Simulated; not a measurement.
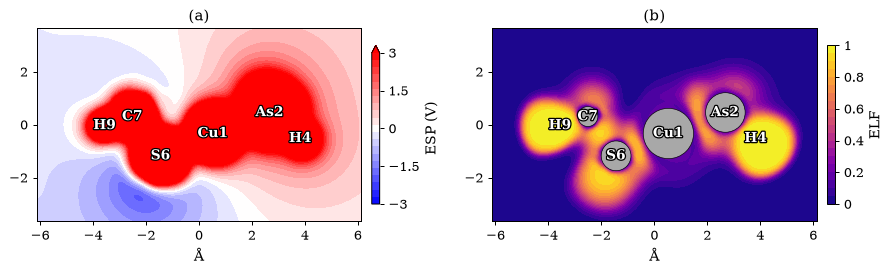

The picture shows: CH₆AsCuS (Cu(AsH3)(SMe)). (a) molecular electrostatic potential; (b) ELF on the plane of atoms Cu1, S6 and C7. Grey discs cover the atomic cores in the ELF map.

Geometry: PBE0-D4/def2-SVP.

Theory: RKS PBE0-D4/def2-TZVP.

```xyz
10

Cu    0.2889   -0.7080    0.1333
As    0.3224   -0.7839    2.4249
H     1.1079    0.2370    3.2167
H     0.8680   -2.0126    3.1153
H    -0.9608   -0.6806    3.2182
S     0.2987   -0.7356   -2.0146
C    -0.3747    0.9104   -2.4363
H    -1.4016    1.0514   -2.0664
H    -0.4014    0.9904   -3.5337
H     0.2527    1.7314   -2.0574
```

### Interpret the plot.

- The plane passes through Cu, As, H, S and C nuclei.
- C–S (1.83 Å): the ELF peaks at about 0.90 between the atoms (localised, covalent bonding).
- Cu–S (2.15 Å): the ELF peaks at about 0.85 in the valence shell of S, 0.9 Å from its nucleus, and is about 0.55 at the midpoint.
- Cu–As (2.29 Å): the ELF peaks at about 0.75 between the atoms.
- C–H (1.10 Å): the ELF climbs to about 1 towards the hydrogen, as it does in any bond to H; a covalent bond by its length.
- As–H (1.51 Å): the ELF climbs to about 1 towards the hydrogen.
- Outside the dense part of the molecule the potential is most negative (−1.9 V) near S6.

Time and hardware: the PBE0-D4/def2-TZVP single point behind this (10 atoms in its input) took 5.5 s on 4 threads of Arm Neoverse V1. Launch command: `dft run in.yaml --threads 4 --pin off --events-out ev --progress --plain --max-ram 3916MiB`. The host was shared with other jobs. The program was a development build.
